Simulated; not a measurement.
# ZrPbO₃: crystal structure

ZrPbO₃, monoclinic, space group C2/c (No. 15); a = 9.973 Å, b = 5.774 Å, c = 5.727 Å and β = 124.4°. This is the relaxed structure, by LDA.

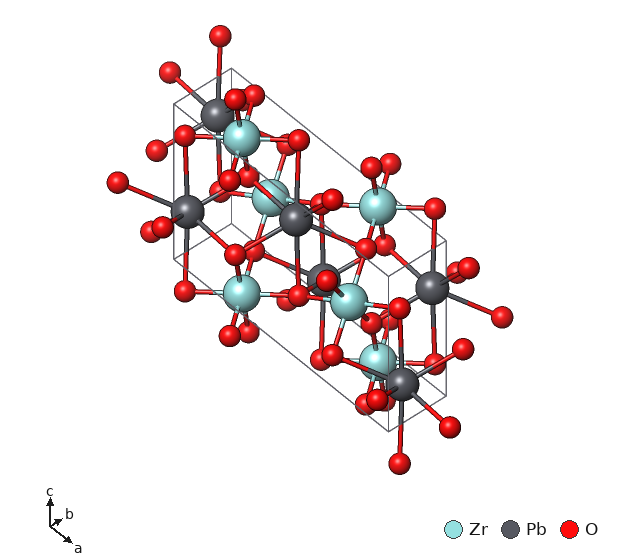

Thin lines mark the conventional cell. Atoms beyond the cell are drawn where they complete the neighbours of those inside.

## Exercises

1. How many O atoms surround each Zr, and how are they arranged?
2. How many O atoms surround each Pb, and how far away?

## Answers

1. Six O, at the corners of an octahedron, 2.08 Å away.
2. Seven O, three at 2.50–2.52 Å and four at 2.76–2.88 Å.

The structure was constructed for the calculation and doesn't come from an experiment.

The run (cell relaxation, LDA, ZrPbO3, 10 atoms, k-mesh 6×6×6, cutoff 420 eV) took 20 s on 4 threads of Arm Neoverse V1, shared host.
